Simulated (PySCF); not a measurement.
# Run report: ThS₂, single-point calculation

- system: ThS₂ (Th(S)2)
- method: RKS PBE, Th Stuttgart RSC 1997 with ECP60, S def2-SVP; non-relativistic Hamiltonian with a scalar-relativistic core potential; density fitting (PySCF 2.14.0)

It belongs to a series of runs on one base structure; here: stretch = 1.12.

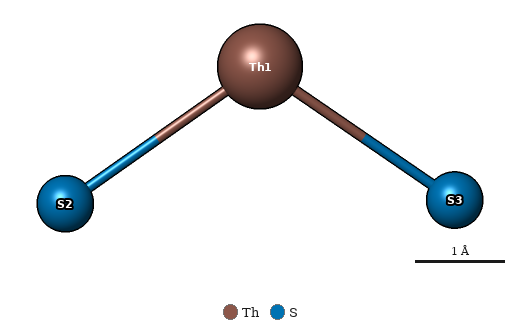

The structure (ball-and-stick view, seen on its broad side; atoms are numbered from 1 in the order of the input). Sticks mark near contacts. Bond lengths as drawn: S–Th 2.70 Å.

## Input file
```python
mol = gto.M(atom='''
Th     0.07370    -0.86301     0.00000
S     -0.05739     0.67205     2.22079
S     -0.05739     0.67205    -2.22079''',
    basis={'Th': 'Stuttgart RSC 1997', 'S': 'def2-SVP'},
    ecp={'Th': 'Stuttgart RSC 1997'},
    charge=0, spin=0)
mf = dft.RKS(mol, xc='PBE')
mf.grids.atom_grid = (50, 194)  # f atoms: at least (60, 302), unpruned
mf = mf.density_fit()  # Th AutoAux, S def2-universal-JKFIT
mf.conv_tol = 1e-08; mf.max_cycle = 55
mf.kernel(dm0)
```

The script is an equivalent of the set-up of the self-consistent field. The run itself was carried out by a driver, which started from the orbitals of the step before it where there was one and computed the further properties.

Run as:
```bash
OMP_NUM_THREADS=2 python <driver script>
```

## Output
```
init E= -1230.78664448575
  HOMO = -0.177707570116863  LUMO = -0.169649453053894  gap/eV = 0.21927
cycle= 1 E= -1187.02724400839  delta_E= 43.8  |g|= 6.65  |ddm|= 5.92
  HOMO = -0.499712952784814  LUMO = -0.490574732691859  gap/eV = 0.24866
cycle= 2 E= -1125.99554879667  delta_E=   61  |g|= 17.6  |ddm|= 18.1
  HOMO = -0.173804018749055  LUMO = -0.156856130544675  gap/eV = 0.46118
cycle= 3 E= -1182.55528368659  delta_E= -56.6  |g|= 6.67  |ddm|= 17.9
  HOMO = -0.288078584119205  LUMO = -0.256927129917629  gap/eV = 0.84767
cycle= 4 E= -1202.58463376988  delta_E=  -20  |g|= 2.12  |ddm|= 14.7
  HOMO = -0.143270902014264  LUMO = -0.0834492680929513  gap/eV = 1.62783
cycle= 5 E= -1202.68706740386  delta_E= -0.102  |g|= 1.85  |ddm|= 10.3
  HOMO = -0.18241309233731  LUMO = -0.158418623792737  gap/eV = 0.65292
cycle= 6 E= -1203.4008133542  delta_E= -0.714  |g|= 0.648  |ddm|= 4.45
  HOMO = -0.217031766098108  LUMO = -0.132354028131523  gap/eV = 2.30420
cycle= 7 E= -1203.29231747861  delta_E= 0.108  |g|= 0.712  |ddm|= 2.06
  HOMO = -0.18713195178379  LUMO = -0.142185151110496  gap/eV = 1.22306
cycle= 8 E= -1203.48692241237  delta_E= -0.195  |g|= 0.232  |ddm|= 1.31
  HOMO = -0.190297654515175  LUMO = -0.150784108508409  gap/eV = 1.07522
cycle= 9 E= -1203.50377466503  delta_E= -0.0169  |g|= 0.0654  |ddm|= 0.236
  HOMO = -0.188592772527622  LUMO = -0.150305032183709  gap/eV = 1.04186
cycle= 10 E= -1203.50497476288  delta_E= -0.0012  |g|= 0.0246  |ddm|= 0.14
  HOMO = -0.18828482332814  LUMO = -0.150219395687406  gap/eV = 1.03581
cycle= 11 E= -1203.50510646632  delta_E= -0.000132  |g|= 0.0145  |ddm|= 0.023
  HOMO = -0.188150495934028  LUMO = -0.150561655002389  gap/eV = 1.02284
cycle= 12 E= -1203.50517343169  delta_E= -6.7e-05  |g|= 0.00318  |ddm|= 0.0142
  HOMO = -0.188221787697573  LUMO = -0.150662155316518  gap/eV = 1.02205
cycle= 13 E= -1203.50517619962  delta_E= -2.77e-06  |g|= 0.000581  |ddm|= 0.00377
  HOMO = -0.188216513687929  LUMO = -0.150670799073911  gap/eV = 1.02167
cycle= 14 E= -1203.50517631811  delta_E= -1.18e-07  |g|= 0.000104  |ddm|= 0.000982
  HOMO = -0.188208920374122  LUMO = -0.150664159347  gap/eV = 1.02164
cycle= 15 E= -1203.5051763212  delta_E= -3.09e-09  |g|= 2.91e-05  |ddm|= 0.000243
  HOMO = -0.188210170880909  LUMO = -0.150671265712208  gap/eV = 1.02149
```

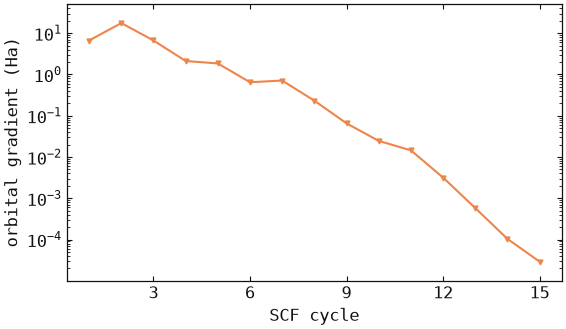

Convergence of the self-consistent field: orbital gradient against the SCF cycle. The residual comes down, with one marked jump up, by a factor of about 2.5, at step 2.

```
Extra cycle  E= -1203.50517631104  delta_E= 1.02e-08  |g|= 0.000179  |ddm|= 0.000222
converged SCF energy = -1203.50517631104
```

## Key numbers

- outcome: converged
- total energy: −1203.505176 hartree
- HOMO: −5.12 eV
- LUMO: −4.10 eV
- largest force (length of the vector): 4.484 eV/Å
- dipole moment: 8.34 D
- hardware: 2 threads of Intel Xeon @ 2.50GHz (Skylake/Cascade Lake), 16 GiB of memory available, shared host
- wall time: 14 s (CPU time 27 s)
- peak memory: 2.1 GiB

## Notes

Settings noted for this run: stretch = 1.12. These settings are looser than, or depart from, a standard set-up, so the numbers are not reference values for this system.
